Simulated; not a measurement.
A series of calculations on ZrNH$_{6}$O$_{2}$Cl

## 1. Relaxation

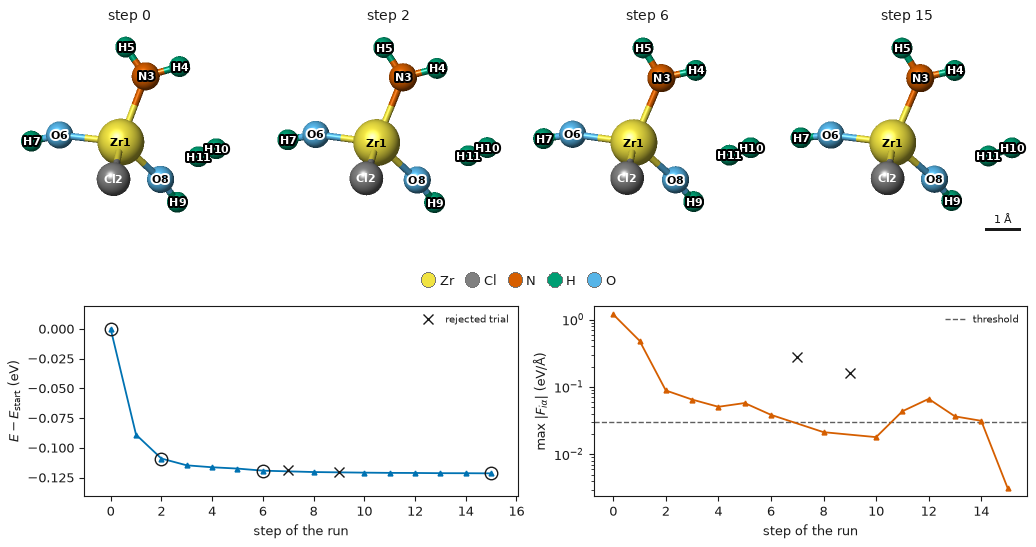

Frames of a relaxation of ZrNH6O2Cl, marked on the history of the run. A ball-and-stick model, seen at a tilt.

The run was meant to prepare an end point of a later path (reaction) calculation, from a guessed geometry; whether the relaxed structure still is that end point isn't judged here.

The calculation used RKS B3LYP-D4/def2-SVP.

The input:
```yaml
crystal:
  periodic: [false, false, false]
  atoms:
    - { symbol: Zr, position_ang: [-0.086688, 0.020753, 0.06582] }
    - { symbol: Cl, position_ang: [-0.029971, 0.283547, 2.544089] }
    - { symbol: "N", position_ang: [1.778913, 0.095808, -0.73305] }
    - { symbol: H, position_ang: [2.448885, -0.6699, -0.795122] }
    - { symbol: H, position_ang: [2.185813, 0.918949, -1.177034] }
    - { symbol: O, position_ang: [-0.985889, 1.548065, -0.663206] }
    - { symbol: H, position_ang: [-1.68036, 2.122279, -0.996851] }
    - { symbol: O, position_ang: [-0.945297, -1.639974, -0.371162] }
    - { symbol: H, position_ang: [-1.486736, -2.423248, -0.490249] }
    - { symbol: H, position_ang: [1.498998, -2.273706, 1.303839] }
    - { symbol: H, position_ang: [1.295032, -1.797373, 1.803326] }
basis:
  gaussian: { orbitals: def2-SVP }
hamiltonian:
  xc: b3lyp
  dispersion: d4
relax:
  f_tol: 0.03
  max_steps: 50
```

Launched with:
```bash
dft run input.yaml --threads 4 --pin off --max-ram 5120MiB --backend cpu --events-out ev --progress --plain --runs-dir out
```

### Describe the path.

After 13 accepted moves (15 points after the start) the energy has fallen by 0.121 eV. Largest force component: 1.2 eV/Å at the start, 0.0032 eV/Å at the end. The line search rejected the trial steps at points 7, 9 of the run, counted from 0. The forces were under the threshold at step 8 (counted from 0), but the run went on from there. H10 moves most after the best rigid fit: 0.75 Å. Largest moves by element: H 0.75 Å, Cl 0.21 Å, Zr 0.19 Å, O 0.19 Å, N 0.13 Å. Some distances before and after: Zr1–H10 3.051 → 3.955 Å, Zr1–H11 2.869 → 3.546 Å, Zr1–Cl2 2.493 → 2.409 Å, H10–H11 0.720 → 0.761 Å. Among the angles between lasting bonds that change: Zr1–O6–H7 161.3° → 168.0°, O6–Zr1–O8 113.1° → 116.2°, N3–Zr1–O8 110.7° → 107.8°. Cost: 32 s on 4 threads of Arm Neoverse V2, on a shared host, peak memory 0.3 GiB. From step 0 to 2: H10 moves most (0.36 Å), energy −0.109 eV. From step 2 to 6: H10 moves most (0.22 Å), energy −0.010 eV. From step 6 to 15: H10 moves most (0.24 Å), energy −0.002 eV.

Limits of the set-up: the start holds two separate molecules, 2.6 Å apart at their closest, whose relative position is a soft coordinate.

## 2. Relaxation

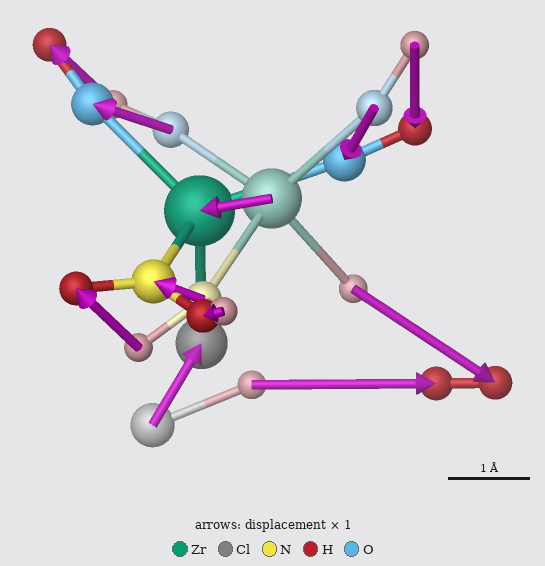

A relaxation of ZrNH6O2Cl. The starting structure is drawn faded, the final one solid; purple arrows show the displacements, at their true length. The two geometries are superimposed by the best rigid fit.

The picture is a ball-and-stick view, seen from a free direction.

The run was meant to prepare an end point of a later path (reaction) calculation, from a guessed geometry; whether the relaxed structure still is that end point isn't judged here.

The calculation used RKS B3LYP-D4/def2-SVP. Settings: no spin polarisation; force threshold 0.03 eV/Å; at most 50 steps.

**Atoms of which element are displaced furthest, and by how much?**

Hydrogen: up to 2.29 Å, against 1.19 Å for chlorine.

**What happened in the run?**

The largest move after the best rigid fit is that of an H atom, 2.29 Å. By element the largest moves are H 2.29 Å, Cl 1.19 Å, O 1.18 Å, Zr 0.93 Å, N 0.69 Å. Near-neighbour distances that change, for instance: H–Zr 1.861 → 4.418 Å, Cl–H 1.343 → 2.974 Å, Cl–Zr 3.719 → 2.408 Å, H–H 1.855 → 0.761 Å. New bonds form, among them: Cl–Zr (3.72 → 2.41 Å), H–H (1.85 → 0.76 Å). Bonds break, among them: Cl–H (1.34 → 2.97 Å), H–Zr (1.86 → 4.42 Å). Among the angles between lasting bonds that change: Zr–O–H 160.4° → 170.0°, N–Zr–O 114.3° → 107.0°, Zr–N–H 123.1° → 125.5°. The energy falls by 1.752 eV in 29 accepted moves (31 points after the start). The largest force component goes from 0.76 to 0.023 eV/Å. The line search rejected the trial steps at points 2, 26 of the run, counted from 0. Cost: 64 s on 4 threads of Arm Neoverse V2, with other jobs on the host, peak memory 0.31 GiB.

## 3. Path

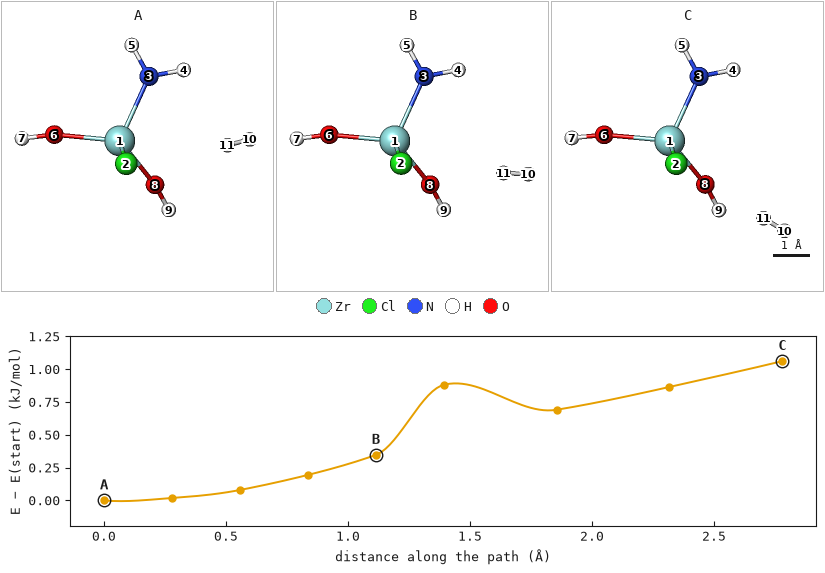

A search for the minimum-energy path of ZrNH₆O₂Cl, made up at the start of ZrNH4O2Cl and H2 by the nudged elastic band. Images are numbered from 0 (start) to 8 (end). Frames A to C are images 0, 4, 8. The picture is a ball-and-stick view, seen at a tilt.

These are results of an electronic-structure code, RKS B3LYP-D4/def2-SVP, not measurements. Set-up: 7 movable images; climbing image; force threshold 0.05 eV/Å; iteration limit 60; starting path through a guess of the saddle point.

Read off the barrier and say what moves.

Answer. Relative to the start the highest point is image 8 at +1.06 kJ/mol and the end lies at +1.06 kJ/mol, but the profile dips to +0.69 kJ/mol at image 6 on the way, so there is an intermediate minimum on the way. No bond forms or breaks between the ends. The band converged in 46 iterations. The largest component of the band force went from 8.3 to 0.048 eV/Å.

Limits of the set-up: the start holds two separate molecules, 3.0 Å apart at their closest, whose relative position is a soft coordinate.
